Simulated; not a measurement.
# How the atoms sit in BiSb

BiSb (space group Fm3̄m, No. 225), with a = 6.396 Å. The picture shows the structure after relaxing cell and atoms with PBE.

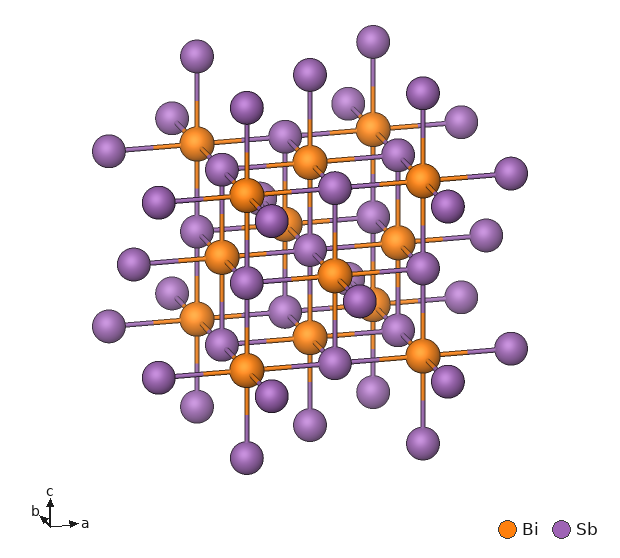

Atoms beyond the cell are drawn where they complete the neighbours of those inside.

## Questions

1. By how many Sb atoms is Bi surrounded, and in which shape?
2. And seen from Sb: to which atoms is it bound?
3. Which formula do these two numbers give?

## Answers

1. Six Sb, at the corners of a regular octahedron, 3.20 Å away.
2. To six Bi.
3. Each Bi has 6 bonds to Sb and each Sb has 6 to Bi, so there is 6/6 = 1 Sb for each Bi: BiSb.

This arrangement was built for the calculation; it isn't taken from a measured crystal.

Measured cost: 3.8 s on 4 threads of Arm Neoverse V2, shared host (cell relaxation, PBE, BiSb, 2 atoms, k-mesh 12×12×12, cutoff 420 eV).
